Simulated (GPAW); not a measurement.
# Charge redistribution in Ca₃PbO

Ca₃PbO (space group Pm3̄m, No. 221), a = 4.878 Å. Plotted is the PBE density from GPAW (a 550 eV cutoff and 5 × 5 × 5 k-points) minus the superposed densities of free spherical atoms, in a plane that holds the shortest Ca–O distance. The cell and the atoms were relaxed with PBE first. Green marks more electrons than in the free atoms, pink fewer; grey discs hide the 0.65 Å about each nucleus in or near the plane.

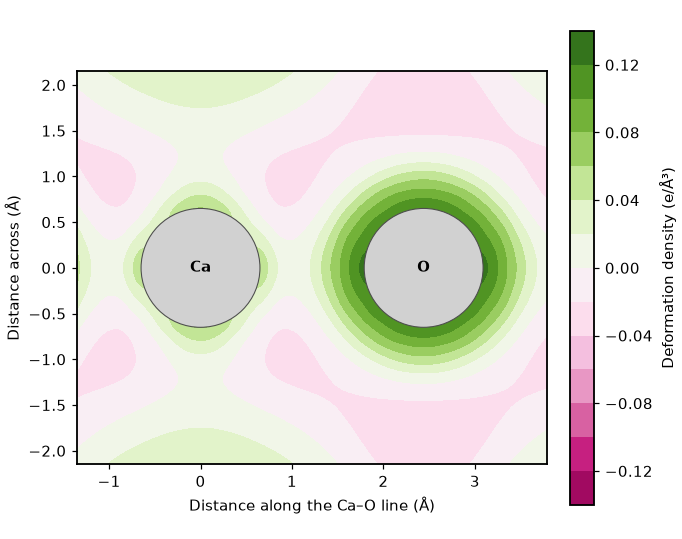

Ca and O are 2.44 Å apart. Halfway between them the deformation density is 0.020 e/Å³. With so little density gathered halfway the bonding is mostly ionic. Summed over the region nearest to each atom, the charges are O −0.40 e, Pb −0.32 e and Ca +0.24 e (positive: electrons lost).

Unless a measurement is named, the values are calculated.

Run time: 8.6 s on 4 MPI ranks of Arm Neoverse V2, shared host (GPAW, SCF and density, PBE, Ca3PbO, 5 atoms, k-mesh 5×5×5, cutoff 550 eV).
